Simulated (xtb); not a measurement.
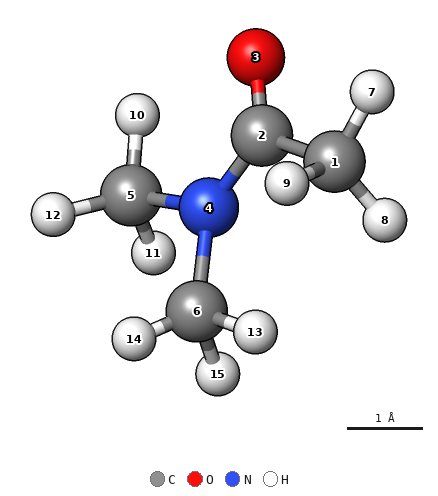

Figure 1. The input geometry (ball-and-stick view, seen at a tilt; atoms are numbered from 1 in the order of the input).

C₄H₉NO: geometry relaxation (part 1 of 3)

- system: C₄H₉NO, SMILES CC(=O)N(C)C
- method: GFN2-xTB (xtb 6.7.1 later snapshot)

What the program printed
```
* xtb version 6.7.1
   ID    Z sym.   atoms
    1    6 C      1, 2, 5, 6
    2    8 O      3
    3    7 N      4
    4    1 H      7-15

           -------------------------------------------------
          |                Calculation Setup                |
           -------------------------------------------------

          program call               : xtb start.xyz --input detailed.inp --opt normal -P 1
          coordinate file            : start.xyz
          omp threads                :                     1

           -------------------------------------------------
          |                 G F N 2 - x T B                 |
           -------------------------------------------------

      * Hamiltonian:
        H0-scaling (s, p, d)           1.850000    2.230000    2.230000
        zeta-weighting                 0.500000
      * Dispersion:
        s8                             2.700000
        a1                             0.520000
        a2                             5.000000
        s9                             5.000000
      * Repulsion:
        kExp                           1.500000    1.000000
        rExp                           1.000000
      * Coulomb:
        alpha                          2.000000
        third order                    shell-resolved
        anisotropic                    true
        a3                             3.000000
        a5                             4.000000
        cn-shift                       1.200000
        cn-exp                         4.000000
        max-rad                        5.000000

          ...................................................
          :                      SETUP                      :
          :.................................................:
          :  # basis functions                  33          :
          :  # atomic orbitals                  33          :
          :  # shells                           21          :
          :  # electrons                        36          :
          :  max. iterations                   250          :
          :  Hamiltonian                  GFN2-xTB          :
          :  restarted?                      false          :
          :  GBSA solvation                  false          :
          :  PC potential                    false          :
          :  electronic temp.          300.0000000     K    :
          :  accuracy                    1.0000000          :
          :  -> integral cutoff          0.2500000E+02      :
          :  -> integral neglect         0.1000000E-07      :
          :  -> SCF convergence          0.1000000E-05 Eh   :
          :  -> wf. convergence          0.1000000E-03 e    :
          :  Broyden damping             0.4000000          :
          :  net charge                          0          :
          :  unpaired electrons                  0          :
          ...................................................

 iter      E             dE          RMSdq      gap      omega  full diag
   1    -20.3019463 -0.203019E+02  0.358E+00    5.63       0.0  T
   2    -20.3508195 -0.488732E-01  0.194E+00    5.40       1.0  T
   3    -20.3521518 -0.133232E-02  0.101E+00    5.59       1.0  T
   4    -20.3526091 -0.457234E-03  0.147E-01    5.48       1.0  T
   5    -20.3527329 -0.123777E-03  0.788E-02    5.52       1.0  T
   6    -20.3527378 -0.492697E-05  0.269E-02    5.52       1.0  T
   7    -20.3527383 -0.554261E-06  0.632E-03    5.52       4.1  T
   8    -20.3527384 -0.892234E-07  0.222E-03    5.52      11.6  T
   9    -20.3527384 -0.161003E-07  0.411E-04    5.52      62.8  T
  10    -20.3527384 -0.425171E-09  0.161E-04    5.52     160.3  T

   *** convergence criteria satisfied after 10 iterations ***

         #    Occupation            Energy/Eh            Energy/eV
      -------------------------------------------------------------
         1        2.0000           -0.7036879             -19.1483
       ...           ...                  ...                  ...
        12        2.0000           -0.4861530             -13.2289
        13        2.0000           -0.4771670             -12.9844
        14        2.0000           -0.4730147             -12.8714
        15        2.0000           -0.4658186             -12.6756
        16        2.0000           -0.4551609             -12.3856
        17        2.0000           -0.3917899             -10.6611
        18        2.0000           -0.3843428             -10.4585 (HOMO)
        19                         -0.1816162              -4.9420 (LUMO)
        20                         -0.0650287              -1.7695
        21                         -0.0001735              -0.0047
        22                          0.0061554               0.1675
        23                          0.0214018               0.5824
       ...                                ...                  ...
        33                          0.8295915              22.5743
      -------------------------------------------------------------
                  HL-Gap            0.2027265 Eh            5.5165 eV
             Fermi-level           -0.2829795 Eh           -7.7003 eV

 SCC (total)                   0 d,  0 h,  0 min,  0.007 sec
 SCC setup                      ...        0 min,  0.000 sec (  1.172%)
 Dispersion                     ...        0 min,  0.000 sec (  0.899%)
 classical contributions        ...        0 min,  0.000 sec (  0.179%)
 integral evaluation            ...        0 min,  0.001 sec ( 12.049%)
 iterations                     ...        0 min,  0.004 sec ( 56.527%)
 molecular gradient             ...        0 min,  0.002 sec ( 27.319%)
 printout                       ...        0 min,  0.000 sec (  1.684%)

         :::::::::::::::::::::::::::::::::::::::::::::::::::::
         ::                     SUMMARY                     ::
         :::::::::::::::::::::::::::::::::::::::::::::::::::::
         :: total energy             -20.085953365063 Eh    ::
         :: gradient norm              0.309794531500 Eh/a0 ::
         :: HOMO-LUMO gap              5.516470044064 eV    ::
         ::.................................................::
         :: SCC energy               -20.352719102536 Eh    ::
         :: -> isotropic ES            0.038350568314 Eh    ::
         :: -> anisotropic ES          0.003032766373 Eh    ::
         :: -> anisotropic XC          0.008551208429 Eh    ::
         :: -> dispersion             -0.008380570469 Eh    ::
         :: repulsion energy           0.266765737473 Eh    ::
         :: add. restraining           0.000000000000 Eh    ::
         :: total charge              -0.000000000000 e     ::
         :::::::::::::::::::::::::::::::::::::::::::::::::::::

      -----------------------------------------------------------
     |                   =====================                   |
     |                        A N C O P T                        |
     |                   =====================                   |
     |               Approximate Normal Coordinate               |
     |                Rational Function Optimizer                |
      -----------------------------------------------------------

          ...................................................
          :                      SETUP                      :
          :.................................................:
          :   optimization level            normal          :
          :   max. optcycles                   200          :
          :   ANC micro-cycles                  20          :
          :   degrees of freedom                39          :
          :.................................................:
          :   RF solver                   davidson          :
          :   write xtbopt.log                true          :
          :   linear?                        false          :
          :   energy convergence         0.5000000E-05 Eh   :
          :   grad. convergence          0.1000000E-02 Eh/α :
          :   maximum RF displ.          1.0000000          :
          :   Hlow (freq-cutoff)         0.1000000E-01      :
          :   Hmax (freq-cutoff)         5.0000000          :
          :   S6 in model hess.         20.0000000          :
          ...................................................

generating ANC from exact Hessian ...
Using Lindh-Hessian (1995)
 Shifting diagonal of input Hessian by    6.2125688378103540E-003
 Lowest  eigenvalues of input Hessian
    0.000000    0.000000    0.000000    0.000000    0.000000    0.000000
    0.010000    0.013167    0.014190    0.014623    0.016474    0.020902
    0.032401    0.036511    0.046040    0.049397    0.055183    0.065082
 Highest eigenvalues
    1.157472    1.230979    1.275543    1.538046    2.055641    2.558109

........................................................................
.............................. CYCLE    1 ..............................
........................................................................

 iter      E             dE          RMSdq      gap      omega  full diag
   1    -20.3527384 -0.203527E+02  0.465E-05    5.52       0.0  T
   2    -20.3527384 -0.180265E-10  0.164E-05    5.52    1572.6  T
   3    -20.3527384 -0.125411E-11  0.917E-06    5.52    2815.7  T
     SCC iter.                  ...        0 min,  0.001 sec
     gradient                   ...        0 min,  0.002 sec
 * total energy  :   -20.0859534 Eh     change       -0.1896439E-10 Eh
   gradient norm :     0.3097947 Eh/α   predicted     0.0000000E+00 (-100.00%)
   displ. norm   :     0.3630546 α      lambda       -0.8744659E-01
   maximum displ.:     0.1563226 α      in ANC's #29, #20, #37, ...

........................................................................
.............................. CYCLE    2 ..............................
........................................................................

 iter      E             dE          RMSdq      gap      omega  full diag
   1    -20.3799126 -0.203799E+02  0.598E-01    4.98       0.0  T
   2    -20.3810803 -0.116772E-02  0.387E-01    5.13       1.0  T
   3    -20.3811690 -0.886900E-04  0.184E-01    5.08       1.0  T
   4    -20.3812019 -0.328562E-04  0.275E-02    5.10       1.0  T
   5    -20.3812053 -0.345665E-05  0.138E-02    5.10       1.9  T
   6    -20.3812058 -0.492027E-06  0.519E-03    5.10       5.0  T
   7    -20.3812059 -0.215831E-07  0.133E-03    5.10      19.4  T
   8    -20.3812059 -0.248022E-08  0.508E-04    5.10      50.8  T
   9    -20.3812059 -0.305228E-09  0.771E-05    5.10     335.1  T
     SCC iter.                  ...        0 min,  0.002 sec
     gradient                   ...        0 min,  0.002 sec
 * total energy  :   -20.1437306 Eh     change       -0.5777728E-01 Eh
   gradient norm :     0.0960124 Eh/α   predicted    -0.4948639E-01 ( -14.35%)
   displ. norm   :     0.2807674 α      lambda       -0.2019028E-01
   maximum displ.:     0.1101108 α      in ANC's #20, #26, #29, ...

........................................................................
.............................. CYCLE    3 ..............................
........................................................................

 iter      E             dE          RMSdq      gap      omega  full diag
   1    -20.4045269 -0.204045E+02  0.382E-01    4.98       0.0  T
   2    -20.4047084 -0.181584E-03  0.237E-01    5.04       1.0  T
   3    -20.4047080  0.440490E-06  0.762E-02    5.00       1.0  T
   4    -20.4047248 -0.168235E-04  0.137E-02    5.02       1.9  T
   5    -20.4047257 -0.845093E-06  0.692E-03    5.02       3.7  T
   6    -20.4047257 -0.427470E-07  0.201E-03    5.02      12.8  T
   7    -20.4047257 -0.937079E-08  0.678E-04    5.02      38.1  T
   8    -20.4047257 -0.473726E-09  0.152E-04    5.02     169.6  T
     SCC iter.                  ...        0 min,  0.002 sec
     gradient                   ...        0 min,  0.002 sec
 * total energy  :   -20.1533519 Eh     change       -0.9621284E-02 Eh
   gradient norm :     0.0254764 Eh/α   predicted    -0.1089095E-01 (  13.20%)
   displ. norm   :     0.0815770 α      lambda       -0.1109240E-02
   maximum displ.:     0.0285953 α      in ANC's #9, #3, #2, ...

........................................................................
.............................. CYCLE    4 ..............................
........................................................................

 iter      E             dE          RMSdq      gap      omega  full diag
   1    -20.4005935 -0.204006E+02  0.993E-02    5.05       0.0  T
   2    -20.4005993 -0.586527E-05  0.575E-02    5.04       1.0  T
   3    -20.4005998 -0.508929E-06  0.111E-02    5.05       2.3  T
   4    -20.4006001 -0.223130E-06  0.330E-03    5.05       7.8  T
   5    -20.4006001 -0.241968E-07  0.133E-03    5.05      19.4  T
   6    -20.4006001 -0.525262E-08  0.566E-04    5.05      45.6  T
   7    -20.4006001 -0.680256E-09  0.103E-04    5.05     251.2  T
     SCC iter.                  ...        0 min,  0.002 sec
     gradient                   ...        0 min,  0.002 sec
 * total energy  :   -20.1538543 Eh     change       -0.5023806E-03 Eh
   gradient norm :     0.0097848 Eh/α   predicted    -0.5583114E-03 (  11.13%)
   displ. norm   :     0.0451024 α      lambda       -0.1506342E-03
   maximum displ.:     0.0182505 α      in ANC's #4, #2, #1, ...

........................................................................
.............................. CYCLE    5 ..............................
........................................................................

 iter      E             dE          RMSdq      gap      omega  full diag
   1    -20.4017691 -0.204018E+02  0.452E-02    5.07       0.0  T
   2    -20.4017702 -0.107423E-05  0.261E-02    5.07       1.0  T
   3    -20.4017702 -0.210976E-07  0.480E-03    5.07       5.4  T
   4    -20.4017703 -0.921938E-07  0.122E-03    5.07      21.1  T
   5    -20.4017703 -0.398546E-08  0.627E-04    5.07      41.2  T
   6    -20.4017703 -0.579952E-09  0.121E-04    5.07     212.7  T
     SCC iter.                  ...        0 min,  0.002 sec
     gradient                   ...        0 min,  0.002 sec
 * total energy  :   -20.1539495 Eh     change       -0.9523292E-04 Eh
   gradient norm :     0.0054839 Eh/α   predicted    -0.7546910E-04 ( -20.75%)
   displ. norm   :     0.0397149 α      lambda       -0.6898178E-04
   maximum displ.:     0.0211838 α      in ANC's #2, #7, #8, ...
```

The xtb run behind this (15 atoms in its input) needed 0.08 s on one thread of Arm Neoverse V1. The command was `xtb start.xyz --input detailed.inp --opt normal -P 1 > out.txt 2> xtb.err`. The host was shared, so the time is rough.
